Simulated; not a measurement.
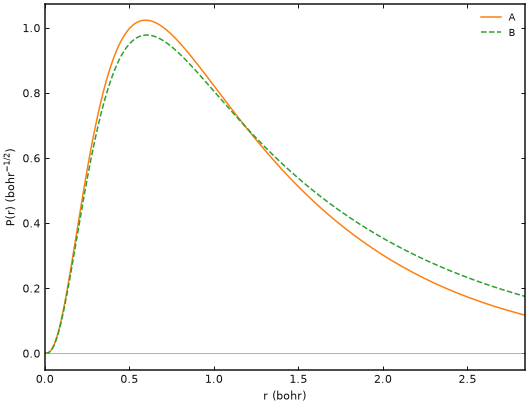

Two charge states of copper were computed: Cu²⁺ in [Ar] 3d9 (high spin); Cu⁺ in [Ar] 3d10. Level of theory: scalar-relativistic Kohn-Sham, PBEsol, spin-polarised, spherical densities, finite nucleus. Computed with the in-house radial solver.

The plot shows P(r) = r R(r) of the 3d up orbital in both runs (large components where relativistic).

Assign A and B.

Answer. A is Cu²⁺ in [Ar] 3d9 (high spin) (⟨r⟩ = 0.917 bohr, eigenvalue −30.1 eV); B is Cu⁺ in [Ar] 3d10 (⟨r⟩ = 1.01 bohr, eigenvalue −13.6 eV). Fewer electrons screen less, so the orbital shrinks.

Of two timed runs behind this, the shorter needed 0.2 s of wall time and the longer 4.8 s, on one thread (processor not recorded).
